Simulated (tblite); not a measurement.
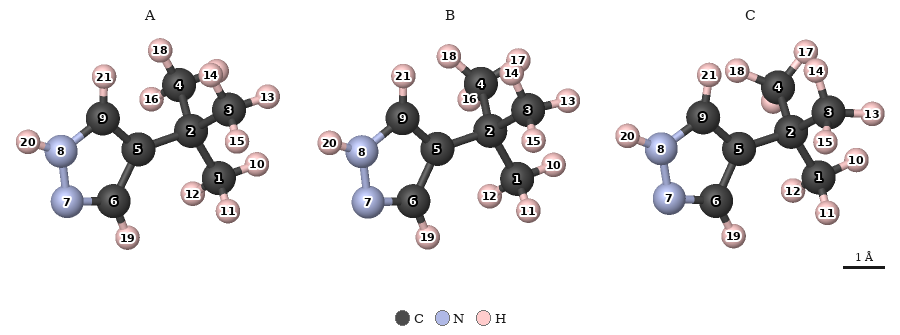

3 geometries from one relaxation of C$_{7}$H$_{12}$N$_{2}$, in shuffled order. A ball-and-stick model, seen at a tilt.

Computed with GFN2-xTB geometry optimisation, gas phase (tblite 0.8.0). 

Put them in the order of the run, from the start to the converged end.

Answer. C, B, A. They are steps 0, 29, 75, at +0.796 eV, +0.056 eV relative to the last. The energy falls by 0.796 eV in 75 geometry steps. The largest moves after the best rigid fit, 0.77 Å, are those of H17 and H18. By element the largest moves are H 0.77 Å, N 0.11 Å, C 0.07 Å. Among the contacts that change: N8–H20 1.062 → 1.007 Å, C3–H13 1.140 → 1.088 Å, C1–H10 1.126 → 1.088 Å, C1–C2 1.493 → 1.530 Å. Bond angles that change, for instance: N7–C6–H19 127.9° → 119.6°, C5–C9–H21 124.2° → 131.5°, H14–C3–H15 115.1° → 108.4°. Groups turn about C2–C4 by about 40°. Cost: 0.55 s on 1 thread of Arm Neoverse V1, on a shared host.
